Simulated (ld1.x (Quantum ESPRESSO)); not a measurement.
# A PAW potential for caesium, from input to tests

Aim: build the potential from the settings below, then test how well it stands in for the atom: other configurations, scattering, ghost states and the plane-wave cutoff that it needs.

The numbers are computed with ld1.x (Quantum ESPRESSO) 7.5 (PBEsol, scalar-relativistic, spin-unpolarised reference atom).

## (1) Starting point

Typed settings, in words:

| Quantity | Value |
| --- | --- |
| element | caesium (Cs, Z = 55) |
| type | PAW |
| frozen core | [Kr] 4d10 |
| valence charge | 9 |
| reference configuration | 5s2 5p6 5d0 6s0 6p1 |
| partial waves | 5s (bound): rcut 2.25, rcutus 3.05 bohr; 6s (bound, empty): rcut 2.25, rcutus 3.05 bohr; 5p (bound): rcut 2.85, rcutus 3.80 bohr; 6p (bound): rcut 2.85, rcutus 3.80 bohr; 5d (bound, empty): rcut 3.95, rcutus 4.70 bohr; 5d channel at 2.15 Ry: rcut 3.95, rcutus 4.70 bohr |
| local potential | all-electron potential smoothed inside 2.40 bohr (lloc = -1) |
| core correction | Bessel-smoothed model core inside 1.75 bohr |
| augmentation charge | BESSEL, radius 2.30 bohr |

The nodes and maxima of the atom's own shells, from an earlier all-electron run, set the scale for the radii.

All-electron outer shells of the reference configuration (PBEsol, scalar-relativistic, ld1.x):

| shell | level (eV) | outermost node (bohr) | outermost maximum (bohr) |
| --- | --- | --- | --- |
| 4p | -161.92 | 0.36 | 0.67 |
| 4d | -75.50 | 0.33 | 0.72 |
| 5s | -28.08 | 0.82 | 1.54 |
| 5p | -14.80 | 0.89 | 1.79 |
| 6s | -2.65 | 2.10 | 4.62 |
| 6p | -1.28 | 2.58 | 6.89 |
| 5d | -1.08 | 1.05 | 2.98 |

## (2) The generation run

Cs.in reads:

```
 &input
   title='Cs', zed=55., rel=1, dft='PBESOL', iswitch=3,
   config='[Xe] 5d0 6s0 6p1',
   nld=3, rlderiv=5.10, eminld=-4.0, emaxld=5.0, deld=0.02
 /
 &inputp
   pseudotype=3, lpaw=.true., tm=.true., lloc=-1, rcloc=2.40,
   nlcc=.true., new_core_ps=.true., rcore=1.75,
   which_augfun='BESSEL', rmatch_augfun=2.30,
   file_pseudopw='Cs.UPF', file_wfcaegen='ae.wfc', file_wfcncgen='nc.wfc', file_beta='beta', file_chi='chi', file_wfcusgen='us.wfc'
 /
6
5S  1  0   2.00   0.00  2.25  3.05  0.0
6S  2  0   0.00   0.00  2.25  3.05  0.0
5P  2  1   6.00   0.00  2.85  3.80  0.0
6P  3  1   1.00   0.00  2.85  3.80  0.0
5D  3  2   0.00   0.00  3.95  4.70  0.0
5D  3  2   0.00   2.15  3.95  4.70  0.0
 &test
   configts(1)='5s2 5p6 5d0 6s0 6p1'
 /
```

Started as:

```
$ ld1.x < Cs.in > Cs.out
```

Output in Cs.out (without the banner and most projector matrices):

```text
     Program LD1 v.7.5
     --------------------------- All-electron run ----------------------------

     Cs
     scalar relativistic calculation

     atomic number is 55.00
     dft =PBESOL   lsd =0 sic =0 latt =0  beta=0.20 tr2=1.0E-14
     Exchange-correlation= PBESOL
                           (   1   4  10   8   0   0   0)
     mesh =1251 r(mesh) = 101.25750 a.u. xmin = -7.00 dx = 0.01250
     1 Ry =  13.60569312 eV, c = 137.03599908

     n l     nl                  e(Ry)          e(Ha)          e(eV)
     1 0     1S 1( 2.00)     -2630.0976     -1315.0488    -35784.3014
     2 0     2S 1( 2.00)      -412.6606      -206.3303     -5614.5333
     2 1     2P 1( 6.00)      -370.2374      -185.1187     -5037.3367
     3 0     3S 1( 2.00)       -85.8499       -42.9249     -1168.0471
     3 1     3P 1( 6.00)       -72.2000       -36.1000      -982.3317
     4 0     4S 1( 2.00)       -16.2661        -8.1330      -221.3114
     4 1     4P 1( 6.00)       -11.9008        -5.9504      -161.9189
     3 2     3D 1(10.00)       -52.1535       -26.0767      -709.5844
     5 0     5S 1( 2.00)        -2.0636        -1.0318       -28.0767
     5 1     5P 1( 6.00)        -1.0878        -0.5439       -14.7997
     4 2     4D 1(10.00)        -5.5488        -2.7744       -75.4951
     5 2     5D 1( 0.00)        -0.0793        -0.0396        -1.0787
     6 0     6S 1( 0.00)        -0.1945        -0.0973        -2.6469
     6 1     6P 1( 1.00)        -0.0940        -0.0470        -1.2787

     final scf error:  7.6E-15 reached in  29 iterations

     Etot =  -15567.514152 Ry,   -7783.757076 Ha, -211806.820238 eV

     Ekin =   16401.420795 Ry,    8200.710398 Ha,  223152.698119 eV
     Encl =  -37674.315755 Ry,  -18837.157878 Ha, -512585.178782 eV
     Eh   =    6083.008617 Ry,    3041.504308 Ha,   82763.548501 eV
     Exc  =    -377.627808 Ry,    -188.813904 Ha,   -5137.888076 eV

     normalization and overlap integrals

     s(1S/1S) =  1.000000  <r> =   0.0261  <r2> =    0.0009  r(max) =   0.0169
     s(2S/2S) =  1.000000  <r> =   0.1122  <r2> =    0.0148  r(max) =   0.0947
     s(2P/2P) =  1.000000  <r> =   0.0982  <r2> =    0.0118  r(max) =   0.0765
     s(3S/3S) =  1.000000  <r> =   0.2992  <r2> =    0.1023  r(max) =   0.2739
     s(3P/3P) =  1.000000  <r> =   0.2971  <r2> =    0.1024  r(max) =   0.2672
     s(4S/4S) =  1.000000  <r> =   0.6949  <r2> =    0.5451  r(max) =   0.6409
     s(4P/4P) =  1.000000  <r> =   0.7397  <r2> =    0.6226  r(max) =   0.6738
     s(3D/3D) =  1.000000  <r> =   0.2736  <r2> =    0.0885  r(max) =   0.2215
     s(5S/5S) =  1.000000  <r> =   1.7380  <r2> =    3.4048  r(max) =   1.5375
     s(5P/5P) =  1.000000  <r> =   2.0740  <r2> =    4.9026  r(max) =   1.7863
     s(4D/4D) =  1.000000  <r> =   0.8370  <r2> =    0.8161  r(max) =   0.7172
     s(5D/5D) =  1.000000  <r> =   5.2961  <r2> =   35.9829  r(max) =   2.9822
     s(6S/6S) =  1.000000  <r> =   5.6543  <r2> =   36.5600  r(max) =   4.6189
     s(6P/6P) =  1.000000  <r> =   7.8309  <r2> =   69.0468  r(max) =   6.8907

     ------------------------ End of All-electron run ------------------------

     --------------------- Generating PAW atomic setup --------------------

      Generating local potential from pseudized AE potential:
      Matching radius rcloc =   2.4000

      Local pseudo, rcloc= 2.381 Estimated cut-off energy=     4.36 Ry

      Computing core charge for nlcc:

       r > 1.76 : true rho core
      Core charge pseudized with two Bessel functions
      Integrated core pseudo-charge :   5.62
      Wfc-us  5S rcutus= 3.058  Estimated cut-off energy=     6.02 Ry
      Wfc-us  6S rcutus= 3.058  Estimated cut-off energy=    12.27 Ry
      Wfc-us  5P rcutus= 3.829  Estimated cut-off energy=     5.97 Ry
      Wfc-us  6P rcutus= 3.829  Estimated cut-off energy=    11.18 Ry
      Wfc-us  5D rcutus= 4.677  Estimated cut-off energy=     5.16 Ry
      Wfc-us  5D rcutus= 4.677  Estimated cut-off energy=    13.89 Ry

     Required augmentation: BESSEL   radius:    2.300000
     Suggested rho cutoff for augmentation:  18.41 Ry

     Estimated PAW energy = -409.287586 Ryd

     The PAW screened D coefficients
     2.67821     1.92962     0.00000     0.00000     0.00000     0.00000
     1.92962     1.04132     0.00000     0.00000     0.00000     0.00000
     0.00000     0.00000    -0.32382     0.44627     0.00000     0.00000
     0.00000     0.00000     0.44627     0.31423     0.00000     0.00000
     0.00000     0.00000     0.00000     0.00000    -0.01219     0.16018
     0.00000     0.00000     0.00000     0.00000     0.16018    -0.03707

     The PAW descreened D coefficients (US)
     1.75124     0.29097     0.00000     0.00000     0.00000     0.00000
     0.29097    -0.08894     0.00000     0.00000     0.00000     0.00000
     0.00000     0.00000     2.67747    -0.52036     0.00000     0.00000
     0.00000     0.00000    -0.52036    -0.82088     0.00000     0.00000
     0.00000     0.00000     0.00000     0.00000     0.79568    -0.21449
     0.00000     0.00000     0.00000     0.00000    -0.21449    -0.89149

     ------------------- End of pseudopotential generation -------------------

     [... the all-electron block is printed once more ...]


     Computing logarithmic derivative in   5.07302
     Computing logarithmic derivative in   5.07302
     Computing the partial wave expansion
     R is outside the sphere for l=    0 j= 0.00
     R is outside the sphere for l=    0 j= 0.00
     R is outside the sphere for l=    1 j= 0.00
     R is outside the sphere for l=    1 j= 0.00
     R is outside the sphere for l=    2 j= 0.00
     R is outside the sphere for l=    2 j= 0.00

     ---------------------- Testing the pseudopotential ----------------------

     Cs
     scalar relativistic calculation

     atomic number is 55.00   valence charge is  9.00
     dft = SLA  PW   PSX  PSC   lsd =0 sic =0 latt =0  beta=0.20 tr2=1.0E-14
     mesh =1251 r(mesh) = 101.25750 xmin = -7.00 dx = 0.01250

     n l     nl             e AE (Ry)        e PS (Ry)    De AE-PS (Ry)
     1 0     5S   1( 2.00)       -2.06360       -2.06359       -0.00001
     2 1     5P   1( 6.00)       -1.08776       -1.08775       -0.00001
     3 2     5D   1( 0.00)       -0.07929       -0.07928       -0.00000
     2 0     6S   1( 0.00)       -0.19454       -0.19454       -0.00000
     3 1     6P   1( 1.00)       -0.09398       -0.09398       -0.00000

     eps = 2.8E-15  iter = 10

     Etot =  -15567.514152 Ry,   -7783.757076 Ha, -211806.820238 eV
     Etotps =  -409.287580 Ry,    -204.643790 Ha,   -5568.641211 eV

     Ekin =      73.609519 Ry,      36.804759 Ha,    1001.508526 eV
     Encl =    -136.748471 Ry,     -68.374235 Ha,   -1860.557726 eV
     Ehrt =      31.479204 Ry,      15.739602 Ha,     428.296393 eV
     Ecxc =    -377.627833 Ry,    -188.813916 Ha,   -5137.888404 eV
     (Ecc =      -7.300975 Ry,      -3.650487 Ha,     -99.334820 eV)

     ---------------------- End of pseudopotential test ----------------------
```

Run time: 1.6 s. Hardware: 1 thread, shared host. (Generation and the later configuration tests together.)

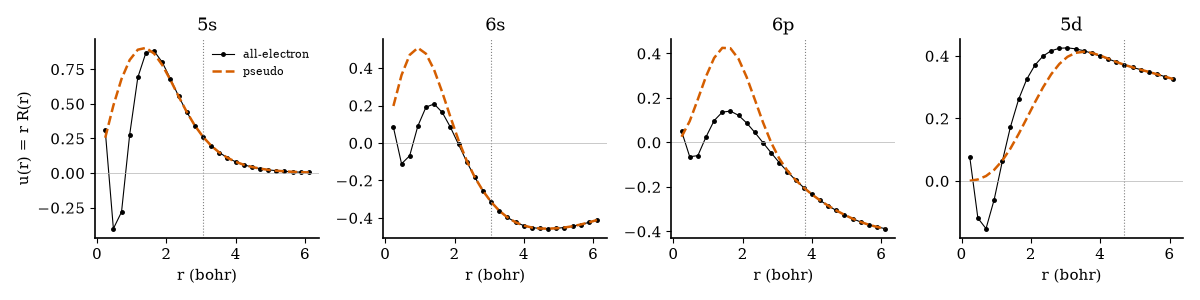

Bound waves of the atom and their pseudo partners (5s, 6s, 6p, 5d), with the matching radii dotted. The curves join 26 sampled radii, too few to resolve the innermost nodes.

## (3) Transferability test

Cs.test.in reads:

```
 &input
   title='Cs', zed=55., rel=1, dft='PBESOL', iswitch=2,
   config='[Xe] 5d0 6s0 6p1'
 /
 &test
   file_pseudo='Cs.UPF', nconf=8,
   configts(1)='5s2 5p6 5d0 6s0 6p1',
   configts(2)='5s2 5p6 5d0 6s1 6p0',
   configts(3)='5s2 5p6 5d0 6s0 6p0',
   configts(4)='5s2 5p6 5d0 6s0.5 6p0',
   configts(5)='5s1 5p6 5d0 6s1 6p0',
   configts(6)='5s2 5p6 5d1 6s0 6p0',
   configts(7)='5s2 5p6 5d0.5 6s0.5 6p0',
   configts(8)='5s2 5p5 5d0 6s1 6p0'
 /
```

Started as:

```
$ ld1.x < Cs.test.in > Cs.test.out
```

Cs.test.out, the pseudopotential blocks:

```text
     ---------------------- Testing the pseudopotential ----------------------

     Cs
     scalar relativistic calculation

     atomic number is 55.00   valence charge is  9.00
     dft =SLA  PW   PSX  PSC   lsd =0 sic =0 latt =0  beta=0.20 tr2=1.0E-14
     mesh =1251 r(mesh) = 101.25750 xmin = -7.00 dx = 0.01250

     n l     nl             e AE (Ry)        e PS (Ry)    De AE-PS (Ry)
     1 0     5S   1( 2.00)       -2.06360       -2.06359       -0.00001
     2 1     5P   1( 6.00)       -1.08776       -1.08775       -0.00001
     3 2     5D   1( 0.00)       -0.07929       -0.07928       -0.00000
     2 0     6S   1( 0.00)       -0.19454       -0.19454       -0.00000
     3 1     6P   1( 1.00)       -0.09398       -0.09398       -0.00000

     eps = 6.9E-15  iter =  8

     Etot =  -15567.514152 Ry,   -7783.757076 Ha, -211806.820239 eV
     Etotps =  -409.287579 Ry,    -204.643789 Ha,   -5568.641193 eV

     Ekin =      73.609519 Ry,      36.804759 Ha,    1001.508524 eV
     Encl =    -136.748469 Ry,     -68.374234 Ha,   -1860.557702 eV
     Ehrt =      31.479204 Ry,      15.739602 Ha,     428.296387 eV
     Ecxc =    -377.627832 Ry,    -188.813916 Ha,   -5137.888402 eV
     (Ecc =      -7.300975 Ry,      -3.650487 Ha,     -99.334820 eV)

     ---------------------- End of pseudopotential test ----------------------
```

7 tests gave no usable energy difference (5s2 5p6 5d0 6s1 6p0; 5s2 5p6 5d0 6s0 6p0; 5s2 5p6 5d0 6s0.5 6p0; 5s1 5p6 5d0 6s1 6p0; others); the test run stopped with "negative rho".

## (4) Logarithmic derivatives

Taken from the files of the generation run. The phase is arctan(r·u′/u) with u = r·R, unwrapped, with energies in Ry. A pole is an energy at which the radial function vanishes at the test radius. The pseudo phase is shifted by a multiple of π to meet the all-electron one at the reference energy. Levels narrower than the energy grid can be missing from the poles. Left out: p, where the overlap operator is not positive , so their phases aren't trusted. The last column is the largest difference on the grid between −1 and +1 Ry.

| channel | radius (bohr) | reference (Ry) | poles AE | poles PS | window around the reference with phases within 0.05 rad (Ry) | largest difference near zero (rad) |
| --- | --- | --- | --- | --- | --- | --- |
| s | 5.07 | -0.19 | -2.07, 0.32, 2.68 | -2.07, 0.32, 2.73 | below 1.3 | 0.001 |
| d | 5.07 | -0.08 | 0.12, 1.76, 4.46 | 0.12, 1.77 | below 0.5 | 0.427 |

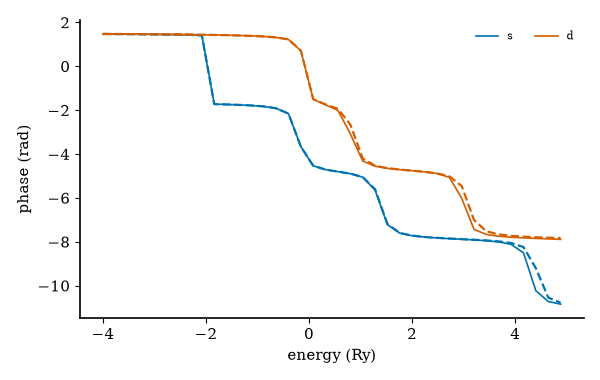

All-electron (solid) and pseudo (dashed) phases against energy.

## (5) Plane-wave convergence, by spherical Bessel functions

A separate test, outside the generator: the pseudo-atom's Hamiltonian at the reference potential is diagonalised in spherical Bessel functions j_l(qr) that vanish at 20 bohr, with q² up to the cutoff.

No cutoffs are read. The overlap operator is not positive in p (lowest eigenvalue -0.503), so the test is not defined there. The ghost test is not conclusive.

## (6) Summary of results

| quantity | value |
| --- | --- |
| cutoffs | not determined |
| bound ghosts | not determined |
| configuration tests | no usable energy difference |
| largest phase difference near zero energy, channels read | 0.427 rad |
| lowest eigenvalue of the overlap (Bessel basis) | -0.503 (p) |

What this shows: The overlap operator is not positive definite in p, so a plane-wave run would break down once the basis is large enough. The test run broke off, so later configurations gave nothing; no test gave an energy difference. No cutoffs are read. Ghosts could not be judged. Near zero energy the largest phase difference among the channels read is 0.43 rad, in the d channel.
